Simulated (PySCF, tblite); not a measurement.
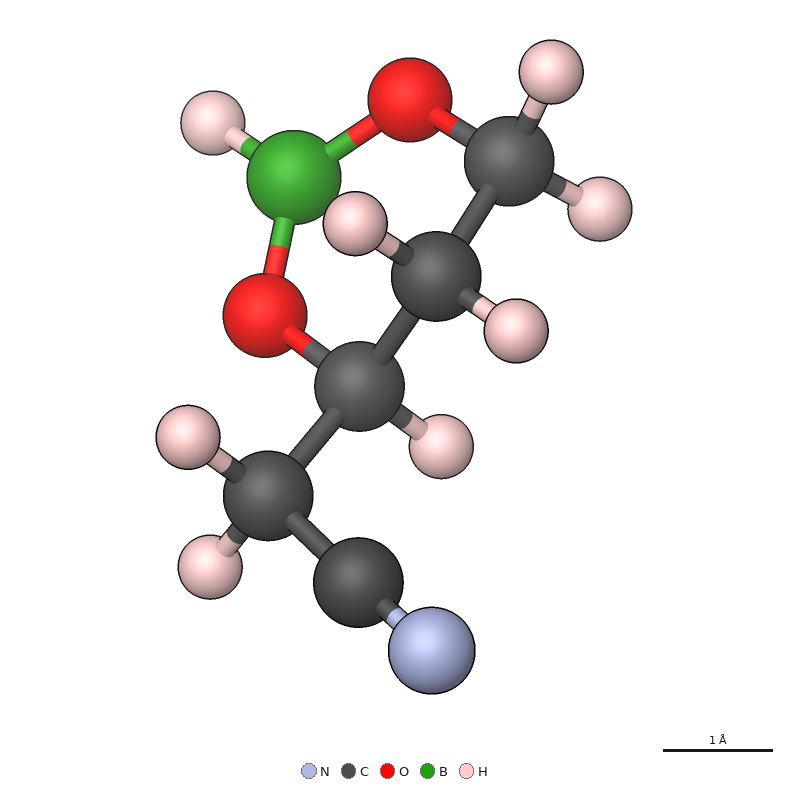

A ball-and-stick model of a molecule. Every bond is drawn as one stick, whatever its order.

The geometry was computed by an optimisation with GFN2-xTB. A GFN2-xTB frequency run at this geometry shows a minimum.

> What is the molecular formula?

C5H8BNO2, 17 atoms: 5 carbon, 8 hydrogen, 1 boron, 1 nitrogen and 2 oxygen.

> Count the bonded pairs by element.

7 C–H, 4 C–C, 2 C–O, 2 B–O, 1 C–N, 1 B–H.

> Write the SMILES.

N#CC[C@@H]1CCOBO1

> Name some functional groups or characteristic bonds that it holds.

Among them: nitrile, B–H bond.

> Give the symmetry (Schoenflies symbol).

C1.

More results for the same structure follow; atom numbers are the same in all pictures, views and colours differ.

Shape

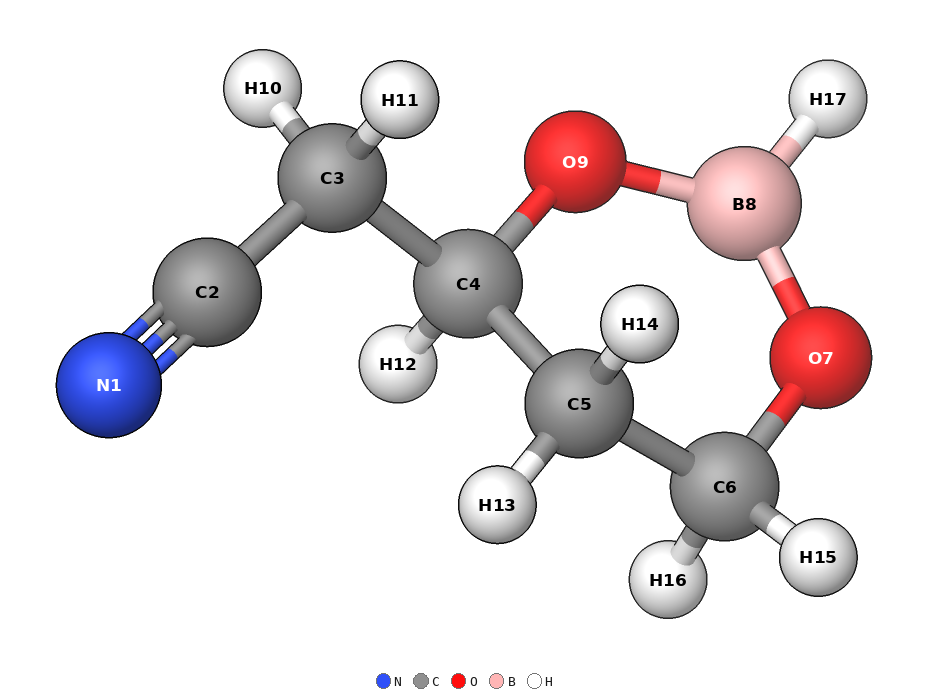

Atoms carry their numbers in the input. A GFN2-xTB frequency run at this geometry shows a minimum.

List the bonds and their lengths. Leave out bonds to hydrogen.

```tsv
bond	length (Å)	order
N1–C2	1.143	triple
C2–C3	1.438	single
C3–C4	1.540	single
C4–C5	1.531	single
C4–O9	1.414	single
C5–C6	1.528	single
C6–O7	1.414	single
O7–B8	1.347	single
B8–O9	1.355	single
```

Polarisability

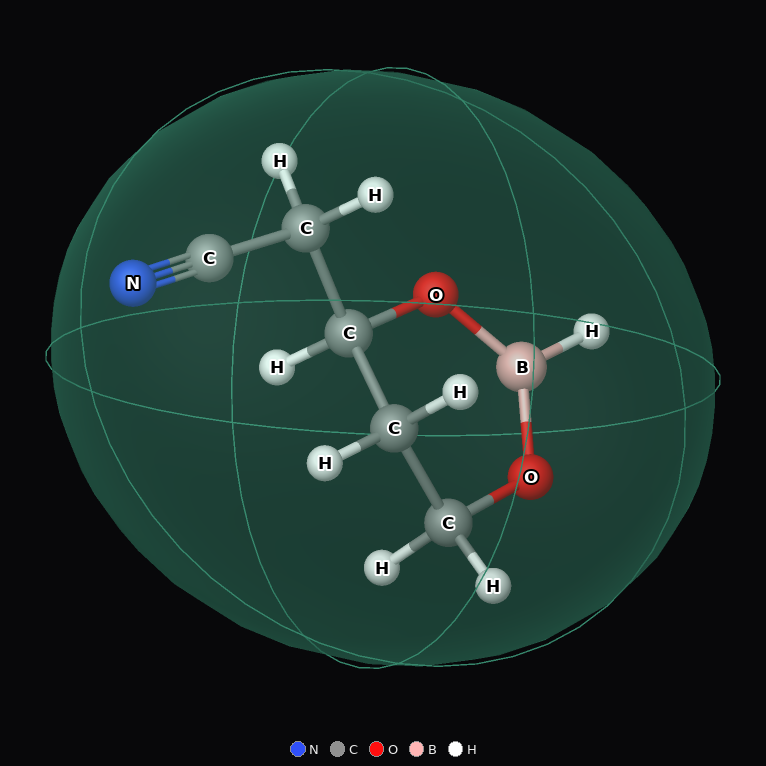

The ellipsoid shows the static dipole polarisability: its half-axes are proportional to the principal values. A GFN2-xTB frequency run at this geometry shows a minimum. Computed with CAM-B3LYP/def2-SVPD (PySCF 2.14.0).

> Give the principal values, the mean and the anisotropy.

Principal values 62.0, 76.2, 95.3 bohr³; mean 77.9 bohr³ (11.54 Å³); anisotropy 29.0 bohr³, so the longest axis is 1.54 times the shortest.

NMR shielding

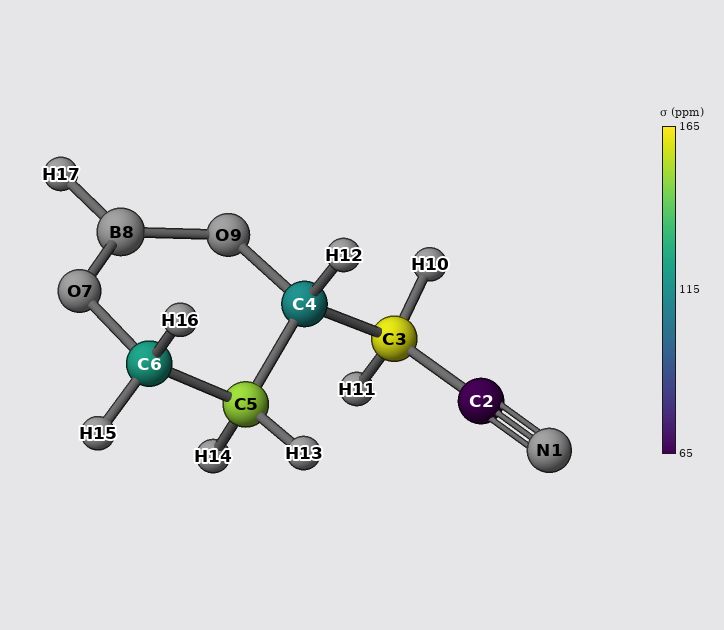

Atoms are coloured by their isotropic NMR shieldings (C only, the others grey). A GFN2-xTB frequency run at this geometry shows a minimum. Method: GIAO PBE0/pcSseg-1 NMR shielding, non-relativistic, gas phase (PySCF 2.14.0).

Give the isotropic NMR shieldings of the C atoms atom by atom.

| atom | σ (ppm) |
| --- | --- |
| C2 | 65.3 |
| C3 | 160.4 |
| C4 | 114.8 |
| C5 | 150.2 |
| C6 | 122.2 |

Quadrupole coupling

A GFN2-xTB frequency run at this geometry shows a minimum. Electric field gradients from the ground-state density, PBE0/pcSseg-1 (PySCF 2.14.0), non-relativistic apart from any core potentials.

Give the largest field-gradient component, the quadrupole coupling constant and the asymmetry for 14N at N1 (Q = 20.44 mb), 17O at O7 (Q = −25.6 mb), 11B at B8 (Q = 40.59 mb), 17O at O9 (Q = −25.6 mb), 2H at H10 (Q = 2.86 mb), 2H at H11 (Q = 2.86 mb), 2H at H12 (Q = 2.86 mb), 2H at H13 (Q = 2.86 mb).

```
atom  V_zz (a.u.)  e²qQ/h (MHz)     η
  N1       −0.978         −4.70  0.06
  O7        1.527         −9.19  0.05
  B8        0.353          3.37  0.50
  O9        1.550         −9.33  0.09
 H10        0.296         0.199  0.02
 H11        0.296         0.199  0.02
 H12        0.274         0.184  0.04
 H13        0.302         0.203  0.02
```

Excitation

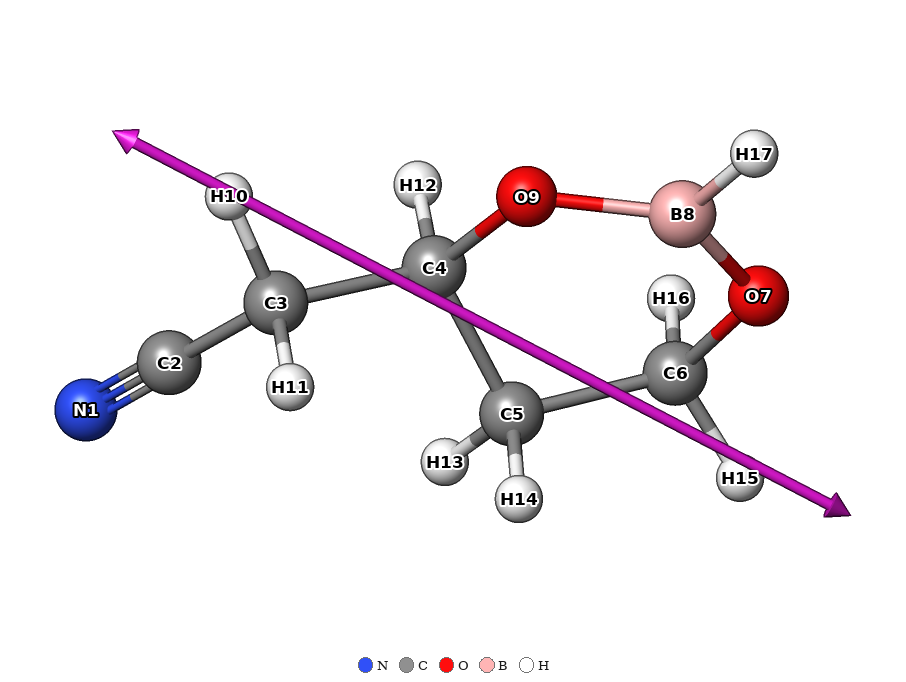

The double arrow shows the direction of the transition dipole to excited singlet state 6 (its length means nothing). A GFN2-xTB frequency run at this geometry shows a minimum. Level of theory: TDDFT CAM-B3LYP/def2-SVPD, vertical, gas phase, core orbitals frozen in the response (PySCF 2.14.0).

> Where does the transition lie, and how strong is it?

8.47 eV (146 nm), oscillator strength 0.025, of mixed character, with the largest part HOMO → LUMO+1 (weight 0.31); transition dipole 0.88 D.

The geometry is semi-empirical. Around B such bond lengths and angles can be off by a tenth of an ångström or more and by several degrees, and values that hang on the shape move with them.

Wall times with 17 atoms in the input: PBE0/pcSseg-1 NMR shielding in PySCF, 58 s; TDDFT CAM-B3LYP/def2-SVPD in PySCF, 2.6 min. They ran on one thread of Arm Neoverse N1. The times give a sense of scale, and aren't a controlled comparison. The hosts were shared with other jobs, which can slow a run.
